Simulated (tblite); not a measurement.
Run report: C4H12B2Si, geometry relaxation

- system: C4H12B2Si, SMILES BBC[SiH2]CC=C
- method: GFN2-xTB geometry optimisation, gas phase (tblite 0.8.0)

It belongs to a series of runs on one base structure; here: H on Si replaced by allyl.

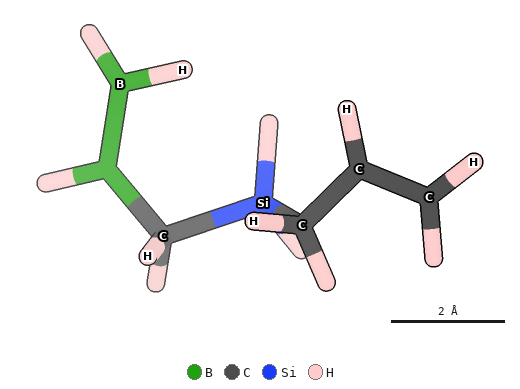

**Figure 1.** The structure as given in the input (stick view, seen at a tilt).

### The input
```
{"job": {"kind": "relax", "xc": "GFN2-xTB", "basis": "xTB"}, "charge": 0, "multiplicity": 1}
B     -2.498600     1.615200    -0.375000
B     -2.852400    -0.005900    -0.188800
C     -1.672700    -1.017900     0.234700
Si    -0.112000    -0.648400    -0.723700
C      1.232700    -0.371900     0.533400
C      2.249300     0.617600     0.057900
C      3.513300     0.146500    -0.027000
H     -3.311000     2.234700    -0.992000
H     -1.371500     1.869800    -0.666000
H     -3.972300    -0.294100     0.036100
H     -2.027200    -2.070400     0.022200
H     -1.477000    -0.887100     1.315400
H      0.165100    -1.897400    -1.476900
H     -0.298000     0.449400    -1.666700
H      0.751100     0.087600     1.441600
H      1.707800    -1.336900     0.756600
H      2.011800     1.648300    -0.190600
H      3.626000    -0.904300     0.258300
H      4.325600     0.774400    -0.341900
```

The first line tells a small driver script what to run in tblite; the rest is the geometry in Å.

Run on 1 CPU thread, shared host.

Launched with:
```bash
OMP_NUM_THREADS=1 python <driver script> task.json out
```

### What the program printed
```
step      E/eV     max force
  0    -509.97700    2.393
  1    -510.25646    1.996
  2    -510.48846    1.081
  3    -510.62973    0.717
  4    -510.70836    0.453
  5    -510.72915    0.346
  6    -510.75930    0.431
  7    -510.78639    0.413
  8    -510.81447    0.450
  9    -510.83627    0.391
 10    -510.85412    0.298
 11    -510.86924    0.312
 12    -510.88601    0.304
 13    -510.90312    0.285
 14    -510.91855    0.243
 15    -510.93418    0.281
 16    -510.95163    0.379
 17    -510.96935    0.414
 18    -510.98650    0.330
 19    -511.00255    0.296
 20    -511.01811    0.337
 21    -511.03371    0.315
 22    -511.04815    0.310
 23    -511.05796    0.544
 24    -511.07349    0.378
 25    -511.09319    0.381
 26    -511.11984    0.355
 27    -511.14059    0.353
 28    -511.15863    0.368
 29    -511.17369    0.328
 30    -511.18931    0.425
 31    -511.20152    0.405
 32    -511.22379    0.324
 33    -511.23143    0.231
 34    -511.24173    0.215
 35    -511.24652    0.228
 36    -511.25124    0.196
 37    -511.25474    0.125
 38    -511.25719    0.103
 39    -511.25940    0.125
 40    -511.26204    0.163
 41    -511.26521    0.189
 42    -511.26842    0.146
 43    -511.27111    0.124
 44    -511.27329    0.133
 45    -511.27531    0.122
 46    -511.27725    0.122
 47    -511.27885    0.164
 48    -511.28015    0.071
 49    -511.28115    0.076
 50    -511.28204    0.074
 51    -511.28275    0.073
 52    -511.28340    0.072
 53    -511.28390    0.047
 54    -511.28437    0.045
 55    -511.28482    0.052
 56    -511.28529    0.049
 57    -511.28576    0.049
 58    -511.28619    0.050
 59    -511.28658    0.043
 60    -511.28698    0.057
 61    -511.28750    0.062
 62    -511.28812    0.052
 63    -511.28870    0.054
 64    -511.28917    0.056
 65    -511.28961    0.057
 66    -511.29020    0.059
 67    -511.29103    0.070
 68    -511.29198    0.071
 69    -511.29277    0.078
 70    -511.29345    0.076
 71    -511.29422    0.073
 72    -511.29514    0.072
 73    -511.29602    0.062
 74    -511.29670    0.053
 75    -511.29725    0.059
 76    -511.29784    0.064
 77    -511.29843    0.052
 78    -511.29887    0.048
 79    -511.29916    0.044
 80    -511.29946    0.040
 81    -511.29994    0.051
 82    -511.30067    0.071
 83    -511.30150    0.081
 84    -511.30219    0.060
 85    -511.30274    0.060
 86    -511.30338    0.054
 87    -511.30422    0.067
 88    -511.30526    0.077
 89    -511.30638    0.077
 90    -511.30780    0.073
 91    -511.30950    0.093
 92    -511.31165    0.159
 93    -511.31279    0.116
 94    -511.31593    0.097
 95    -511.31886    0.103
 96    -511.32084    0.189
 97    -511.32373    0.154
 98    -511.33048    0.154
 99    -511.33564    0.161
100    -511.33969    0.231
101    -511.34126    0.154
102    -511.34607    0.252
103    -511.35025    0.171
104    -511.35671    0.256
105    -511.36310    0.152
106    -511.36656    0.282
107    -511.36563    0.307
108    -511.37287    0.238
109    -511.37451    0.141
110    -511.37643    0.107
111    -511.37974    0.097
112    -511.38167    0.144
113    -511.38458    0.125
114    -511.38704    0.204
115    -511.39139    0.153
116    -511.39359    0.097
117    -511.39556    0.106
118    -511.39827    0.119
119    -511.40202    0.130
120    -511.40440    0.109
121    -511.40713    0.121
122    -511.40940    0.146
123    -511.41241    0.103
124    -511.41543    0.106
125    -511.41727    0.137
126    -511.41977    0.145
127    -511.42194    0.163
128    -511.42288    0.109
129    -511.42442    0.077
130    -511.42553    0.086
131    -511.42700    0.102
132    -511.42877    0.104
133    -511.43046    0.068
134    -511.43181    0.073
135    -511.43272    0.062
136    -511.43330    0.063
137    -511.43379    0.056
138    -511.43430    0.067
139    -511.43504    0.078
140    -511.43630    0.114
141    -511.43932    0.176
142    -511.44334    0.182
143    -511.44810    0.210
144    -511.45258    0.198
145    -511.45534    0.221
146    -511.45617    0.192
147    -511.45924    0.101
148    -511.46054    0.126
149    -511.46250    0.108
150    -511.46439    0.099
151    -511.46543    0.063
152    -511.46660    0.088
153    -511.46758    0.072
154    -511.46837    0.065
155    -511.46931    0.097
156    -511.47049    0.097
157    -511.47232    0.132
158    -511.47389    0.143
159    -511.47523    0.110
160    -511.47642    0.074
161    -511.47731    0.060
162    -511.47807    0.084
163    -511.47882    0.079
164    -511.47951    0.092
165    -511.48004    0.038
166    -511.48035    0.032
167    -511.48050    0.022
168    -511.48058    0.020
169    -511.48064    0.019
170    -511.48069    0.014
171    -511.48074    0.013
172    -511.48079    0.019
173    -511.48085    0.021
174    -511.48093    0.022
175    -511.48105    0.024
176    -511.48115    0.024
177    -511.48126    0.023
178    -511.48136    0.026
179    -511.48146    0.024
180    -511.48156    0.021
181    -511.48167    0.024
182    -511.48180    0.023
183    -511.48197    0.032
184    -511.48217    0.031
185    -511.48239    0.029
186    -511.48260    0.038
187    -511.48282    0.041
188    -511.48303    0.037
189    -511.48324    0.031
190    -511.48343    0.032
191    -511.48361    0.026
192    -511.48375    0.027
193    -511.48386    0.026
194    -511.48396    0.026
195    -511.48411    0.029
196    -511.48428    0.045
197    -511.48447    0.038
198    -511.48470    0.034
199    -511.48488    0.037
200    -511.48515    0.036
201    -511.48546    0.043
202    -511.48573    0.045
203    -511.48593    0.045
204    -511.48610    0.031
205    -511.48627    0.027
206    -511.48652    0.024
207    -511.48680    0.037
208    -511.48702    0.046
209    -511.48728    0.051
210    -511.48752    0.034
211    -511.48768    0.019
212    -511.48775    0.018
213    -511.48786    0.021
214    -511.48795    0.021
215    -511.48804    0.026
216    -511.48813    0.024
217    -511.48821    0.021
218    -511.48828    0.028
219    -511.48833    0.016
220    -511.48837    0.015
221    -511.48840    0.012
222    -511.48844    0.017
223    -511.48848    0.016
224    -511.48851    0.018
225    -511.48854    0.014
226    -511.48856    0.018
227    -511.48859    0.020
228    -511.48862    0.015
229    -511.48864    0.009
```

### Trajectory as extended XYZ (Å, eV, eV/Å), 6 of the 230 frames kept, from step=0 to step=229
```
19
Properties=species:S:1:pos:R:3:forces:R:3 step=0 energy=-509.97700
B    -2.4986    1.6152   -0.3750    0.1800  -0.1260  -1.9850
B    -2.8524   -0.0059   -0.1888    0.2160  -0.0400   2.0890
C    -1.6727   -1.0179    0.2347   -1.7240  -0.4980  -0.4420
Si   -0.1120   -0.6484   -0.7237   -0.1340  -0.9040  -1.0810
C     1.2327   -0.3719    0.5334   -0.1370   1.3740   0.8490
C     2.2493    0.6176    0.0579    1.9790  -1.3380   0.1450
C     3.5133    0.1465   -0.0270   -1.6800   0.5150   0.1490
H    -3.3110    2.2347   -0.9920    0.2680   0.2610   0.5580
H    -1.3715    1.8698   -0.6660   -0.4970   0.6560   0.7580
H    -3.9723   -0.2941    0.0361    0.0070  -0.4990  -0.4360
H    -2.0272   -2.0704    0.0222    0.5180   0.9100   0.6420
H    -1.4770   -0.8871    1.3154   -0.3100  -0.2510  -0.5450
H     0.1651   -1.8974   -1.4769    0.1070   0.2270  -0.0950
H    -0.2980    0.4494   -1.6667    0.2840  -0.1240  -0.2330
H     0.7511    0.0876    1.4416    0.4720  -0.6710  -0.4740
H     1.7078   -1.3369    0.7566   -0.1580   0.5270   0.2720
H     2.0118    1.6483   -0.1906   -0.2020  -0.4140   0.1460
H     3.6260   -0.9043    0.2583    0.6100   0.6820  -0.3130
H     4.3256    0.7744   -0.3419    0.2020  -0.2870  -0.0060
19
Properties=species:S:1:pos:R:3:forces:R:3 step=46 energy=-511.27725
B    -2.6288    1.6561   -0.4192    0.0440   0.1100   0.0060
B    -2.8609    0.1017   -0.0348    0.0140   0.0070  -0.0210
C    -1.7396   -1.0090    0.1075    0.0260  -0.0280  -0.0540
Si   -0.0640   -0.7879   -0.7722    0.0730  -0.0640  -0.0740
C     1.2376   -0.3387    0.5687   -0.0290   0.0170  -0.0140
C     2.3394    0.5044    0.0364   -0.0250  -0.0150  -0.0370
C     3.5939    0.1173   -0.1115   -0.0150  -0.0280  -0.0120
H    -2.7537    2.0793   -1.5080    0.0130  -0.0430   0.0090
H    -2.3914    2.4773    0.3864    0.0000   0.0080   0.0080
H    -3.9514   -0.2710    0.2160   -0.0530  -0.0400   0.0020
H    -2.1505   -1.9837   -0.1583   -0.0180  -0.0460   0.0460
H    -1.5476   -1.0659    1.1836   -0.0400  -0.0370   0.0070
H     0.3393   -2.0531   -1.4211   -0.0140   0.0650   0.0500
H    -0.1133    0.2368   -1.8261   -0.0030   0.0150   0.0680
H     0.7252    0.2065    1.3650    0.0330   0.0380   0.0080
H     1.6457   -1.2511    1.0081   -0.0030   0.0310  -0.0220
H     2.0413    1.5014   -0.2631    0.0290   0.0140   0.0100
H     3.9139   -0.8731    0.1683    0.0020  -0.0120   0.0160
H     4.3549    0.7622   -0.5178   -0.0330   0.0080   0.0030
19
Properties=species:S:1:pos:R:3:forces:R:3 step=92 energy=-511.31165
B    -2.5415    1.5947   -0.2264    0.0010  -0.0110   0.0840
B    -2.8699    0.0084   -0.1084    0.1090   0.0380  -0.0010
C    -1.7463   -1.0991    0.0712    0.0570  -0.0050  -0.0150
Si   -0.0447   -0.7606   -0.7266   -0.0360   0.0470  -0.0280
C     1.1536   -0.0870    0.6088    0.0340   0.0190  -0.1540
C     2.3334    0.5381   -0.0411    0.0830   0.0290  -0.0410
C     3.5171   -0.0265   -0.2009    0.0250  -0.0470   0.0010
H    -2.3512    2.1353   -1.2485   -0.0330  -0.0040  -0.0580
H    -2.5014    2.3078    0.7039    0.0150   0.0310   0.0500
H    -3.9825   -0.3802   -0.1205   -0.0130  -0.0660  -0.0520
H    -2.1022   -2.0815   -0.2394   -0.0350  -0.0250   0.0110
H    -1.5814   -1.1809    1.1493   -0.0460   0.0010   0.0170
H     0.5396   -1.9768   -1.3164   -0.0420  -0.0040   0.0390
H    -0.1562    0.2534   -1.7818   -0.0040  -0.0170  -0.0690
H     0.6331    0.6647    1.1981   -0.0530   0.0280   0.1120
H     1.4671   -0.8922    1.2716    0.0190  -0.0060   0.0310
H     2.1720    1.5300   -0.4437   -0.0650   0.0140   0.0290
H     3.7283   -1.0193    0.1634    0.0020   0.0250   0.0210
H     4.3234    0.4809   -0.7050   -0.0160  -0.0470   0.0230
19
Properties=species:S:1:pos:R:3:forces:R:3 step=137 energy=-511.43379
B    -2.6542    1.4661    0.4736   -0.0140   0.0090  -0.0090
B    -2.6247    0.0327   -0.2925    0.0420   0.0330   0.0180
C    -1.6681   -1.1441    0.0949   -0.0170  -0.0050   0.0020
Si    0.0091   -0.8694   -0.7903   -0.0040   0.0050  -0.0300
C     1.0117    0.4053    0.2258    0.0250  -0.0290   0.0040
C     2.3967    0.6169   -0.2840   -0.0310  -0.0050  -0.0240
C     3.3825   -0.2519   -0.1443   -0.0080   0.0060  -0.0030
H    -1.9443    2.3479    0.1571    0.0040   0.0130   0.0070
H    -3.3878    1.7323    1.3497   -0.0250   0.0000   0.0190
H    -3.2943   -0.1593   -1.2428   -0.0330  -0.0070  -0.0310
H    -2.0448   -2.1167   -0.2167    0.0110  -0.0120  -0.0160
H    -1.4611   -1.2027    1.1633    0.0160  -0.0040   0.0090
H     0.7209   -2.1568   -0.8466    0.0140   0.0220   0.0210
H    -0.1681   -0.3878   -2.1683    0.0260  -0.0020   0.0080
H     0.4713    1.3507    0.2367    0.0020   0.0180   0.0300
H     1.0637    0.0508    1.2565   -0.0160  -0.0250   0.0170
H     2.5759    1.5513   -0.8001   -0.0040  -0.0260  -0.0380
H     3.2327   -1.1948    0.3551    0.0100   0.0110   0.0320
H     4.3729   -0.0614   -0.5193    0.0020  -0.0010  -0.0150
19
Properties=species:S:1:pos:R:3:forces:R:3 step=183 energy=-511.48197
B    -2.7514    1.4986    0.5568    0.0100  -0.0040  -0.0050
B    -2.6176    0.1533   -0.3472    0.0030   0.0200  -0.0080
C    -1.7414   -1.0865    0.0387    0.0000   0.0000   0.0040
Si   -0.0183   -0.9251   -0.7802   -0.0020   0.0090  -0.0180
C     1.0771    0.2560    0.2503   -0.0150   0.0050  -0.0070
C     2.3853    0.4778   -0.4179    0.0080  -0.0140  -0.0040
C     3.5208   -0.0945   -0.0590   -0.0220  -0.0060   0.0020
H    -2.0052    2.4025    0.4609   -0.0130  -0.0060   0.0150
H    -3.6140    1.6609    1.3383    0.0150   0.0110  -0.0110
H    -3.1711    0.0645   -1.3863   -0.0060  -0.0010   0.0090
H    -2.1651   -2.0215   -0.3242    0.0030  -0.0080  -0.0080
H    -1.5841   -1.1932    1.1117    0.0060  -0.0190   0.0160
H     0.6277   -2.2476   -0.8131   -0.0090  -0.0060   0.0020
H    -0.1209   -0.4293   -2.1605    0.0080  -0.0070   0.0040
H     0.5620    1.2093    0.3737   -0.0160   0.0010   0.0120
H     1.2360   -0.1684    1.2428   -0.0030   0.0100  -0.0030
H     2.3586    1.1378   -1.2755    0.0160  -0.0020   0.0040
H     3.5691   -0.7635    0.7856    0.0190   0.0220  -0.0130
H     4.4426    0.0781   -0.5875    0.0000  -0.0040   0.0100
19
Properties=species:S:1:pos:R:3:forces:R:3 step=229 energy=-511.48864
B    -2.6580    1.4484    0.7470   -0.0040  -0.0040   0.0050
B    -2.5390    0.2270   -0.3195   -0.0040  -0.0050  -0.0040
C    -1.7714   -1.1119   -0.0497   -0.0030   0.0000   0.0030
Si   -0.0141   -1.0096   -0.8008   -0.0040  -0.0050   0.0060
C     1.0156    0.3256    0.0991   -0.0010   0.0040  -0.0010
C     2.3677    0.4486   -0.5052    0.0060  -0.0010   0.0030
C     3.4808   -0.0158    0.0338   -0.0020   0.0060   0.0020
H    -1.8627    2.3079    0.8427    0.0050   0.0030  -0.0050
H    -3.5731    1.5595    1.4753   -0.0020   0.0020   0.0050
H    -3.0342    0.3075   -1.3882   -0.0010   0.0010   0.0010
H    -2.2467   -1.9674   -0.5283    0.0020   0.0030   0.0010
H    -1.6604   -1.3518    1.0081    0.0030   0.0010  -0.0020
H     0.6455   -2.3146   -0.6275   -0.0020   0.0030  -0.0050
H    -0.0746   -0.7038   -2.2373    0.0050   0.0020  -0.0030
H     0.4946    1.2816    0.0322    0.0010  -0.0020  -0.0030
H     1.1043    0.0718    1.1565   -0.0010  -0.0030  -0.0040
H     2.3987    0.9360   -1.4713    0.0050  -0.0040   0.0030
H     3.4803   -0.5093    0.9922   -0.0010   0.0010   0.0020
H     4.4369    0.0795   -0.4515   -0.0010  -0.0010  -0.0030
```

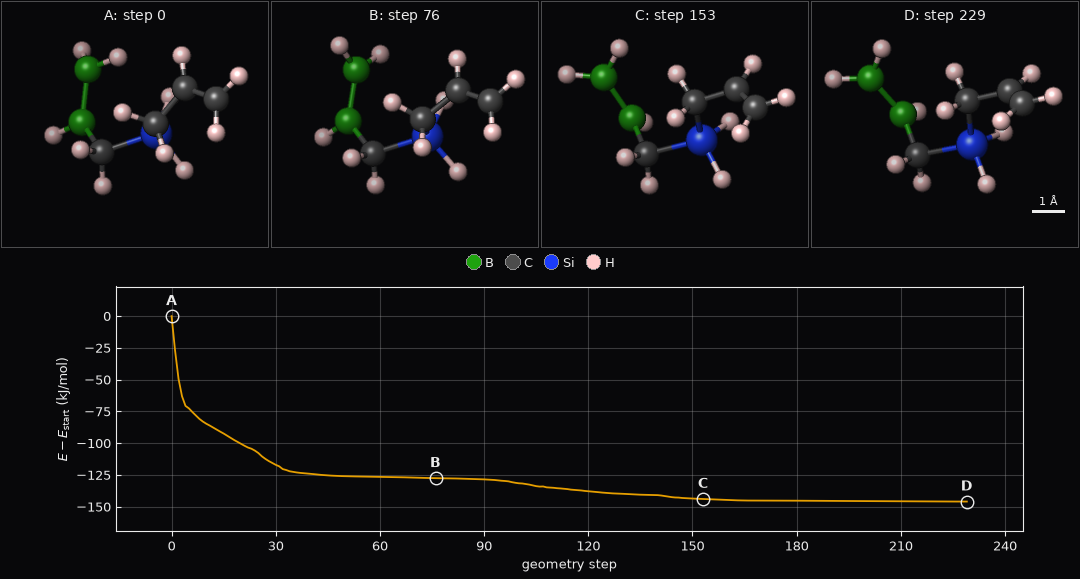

**Figure 2.** Frames of the relaxation (ball-and-stick view, seen at a tilt) above the curves, on which the letters mark them (steps are counted from 0).

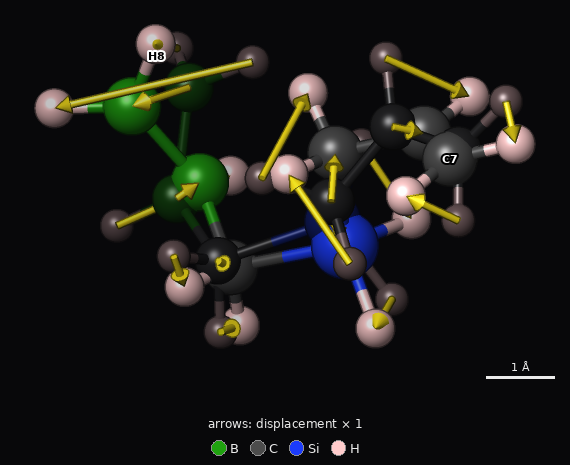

**Figure 3.** Start (faint) and end (solid) with the displacements as yellow arrows, at true length (ball-and-stick view, seen at a tilt). The two geometries are laid on each other by the best rigid fit. Over 229 geometry steps the energy falls by 145.9 kJ/mol. Largest force component: 2.1 eV/Å at the start, 0.006 eV/Å at the end. H9 moves most after the best rigid fit: 3.05 Å. By element the largest moves are H 3.05 Å, B 1.06 Å, C 0.85 Å, Si 0.40 Å. Among the contacts that change: Si4–C5 1.861 → 1.911 Å, C3–Si4 1.868 → 1.914 Å, B2–C3 1.611 → 1.567 Å, B1–B2 1.670 → 1.626 Å. Among the angles that change: C5–C6–C7 115.1° → 124.9°, B2–B1–H8 114.7° → 123.6°, C5–C6–H17 123.5° → 115.2°. (Atoms are counted from 1 in the order of the input.)

### Results in brief

```csv
quantity,value
outcome,converged
total energy,−511.4886 eV
wall time,2.7 s
peak memory,0.18 GiB
```

Hardware used: one thread of Arm Neoverse N1. The machine was shared with other jobs.
